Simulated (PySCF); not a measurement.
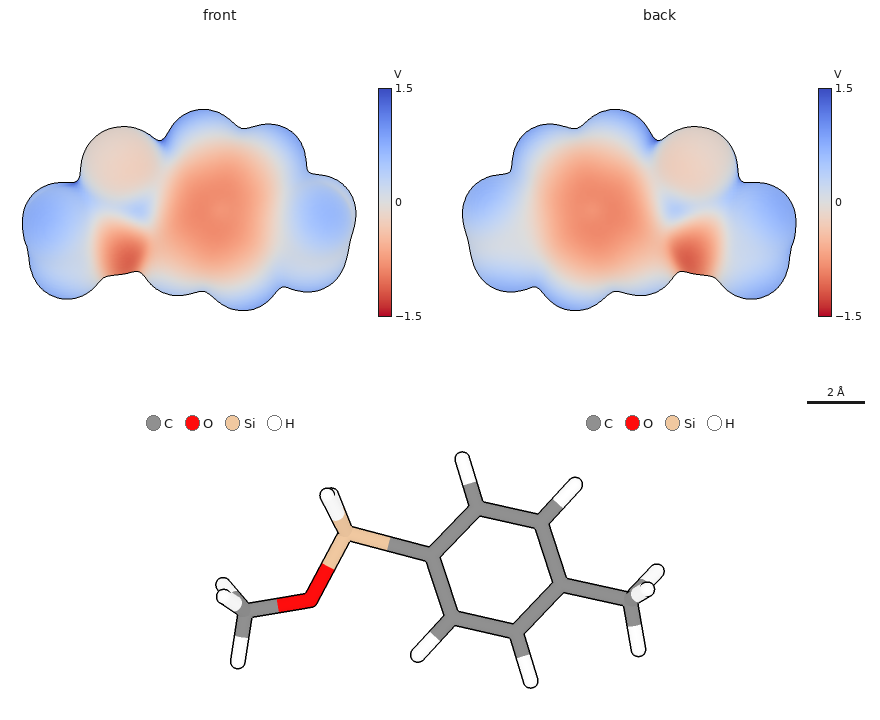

*C8H12OSi (SMILES CO[SiH2]c1ccc(C)cc1). The electrostatic potential painted on the density surface at 0.002 e/bohr³, seen from the front and from behind; the colour scale runs from red (negative) to blue (positive). The bare structure is drawn below in the same view.*

Geometry: GFN2-xTB.

All numbers below come from PySCF 2.14.0, PBE0/pcSseg-1, SCF density, gas phase, non-relativistic.

```
atom    x (Å)    y (Å)    z (Å)
   C   4.1720   0.8734   0.4335
   O   2.8183   0.5996   0.2601
  Si   2.1204  -0.8525   0.0678
   C   0.2955  -0.4393  -0.0568
   C  -0.6223  -1.4698  -0.2318
   C  -1.9771  -1.2180  -0.3157
   C  -2.4635   0.0821  -0.2271
   C  -3.9368   0.3473  -0.2988
   C  -1.5532   1.1158  -0.0564
   C  -0.1970   0.8581   0.0270
   H   4.5213   0.4949   1.3972
   H   4.3080   1.9553   0.4033
   H   4.7711   0.4138  -0.3561
   H   2.4024  -1.7357   1.2103
   H   2.6225  -1.5180  -1.1434
   H  -0.2625  -2.4863  -0.3028
   H  -2.6714  -2.0363  -0.4502
   H  -4.1354   1.4077  -0.4330
   H  -4.3869  -0.2029  -1.1233
   H  -4.4215   0.0216   0.6221
   H  -1.9115   2.1341   0.0128
   H   0.4972   1.6744   0.1595
```

Which sites attract a positive test charge, and which a negative one?

Answer. A positive charge is drawn to the negative regions and a negative charge to the positive ones. The most negative region (about −1.1 V, or −25 kcal/mol for a unit charge) lies over O2, the most positive (about +1.3 V, or +30 kcal/mol for a unit charge) over Si3. O2 is a likely acceptor of a hydrogen bond.

How polar is the molecule by this calculation?

Answer. Its dipole moment is 0.25 D.

Run time: the PBE0/pcSseg-1 NMR shielding run behind this (22 atoms in its input) took 2 min on one thread of Arm Neoverse N1, with a peak memory of 1.2 GiB. The host was shared, so the time is rough.
